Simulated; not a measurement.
# Mn on the C site in C: how the atoms around it move

Mn on the C site in C, a crystal with space group Fd3̄m: charge state +1, in a supercell of 128 atoms whose total spin moment was set to 2 μB. The atoms were relaxed with PBEsol.

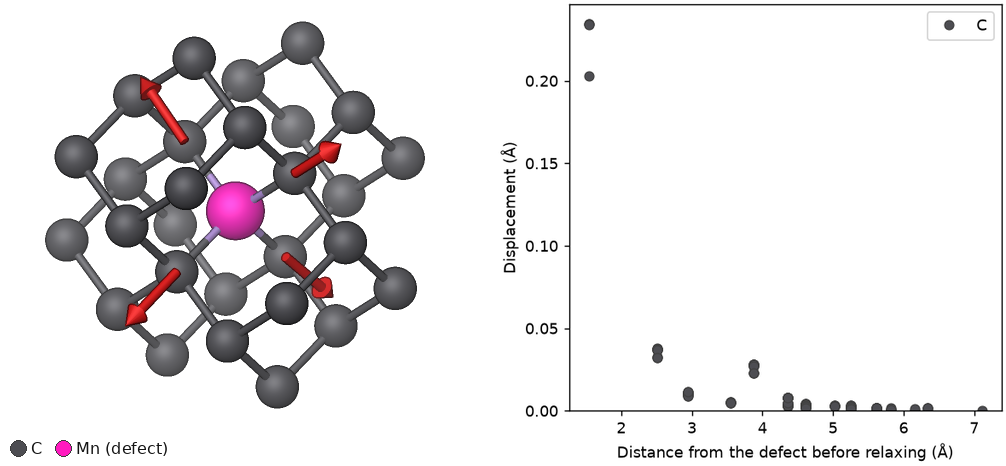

Left: the surroundings of the defect before relaxing, with arrows 6 times as long as the displacements. Right: how far each other atom moves.

The nearest neighbours of the Mn atom are four C. Their distance from it grows from 1.54 to 1.77 Å on average. The largest displacement of another atom is 0.23 Å; beyond 5.0 Å, half the shortest distance between a defect and its periodic image, no atom moves by more than 0.01 Å.

The run (relaxation of atoms, PBEsol, spin-polarised, MnC127, 128 atoms, charge +1, k-mesh 1×1×1, cutoff 420 eV) took 5.5 min on 4 threads of Arm Neoverse V1, shared host.
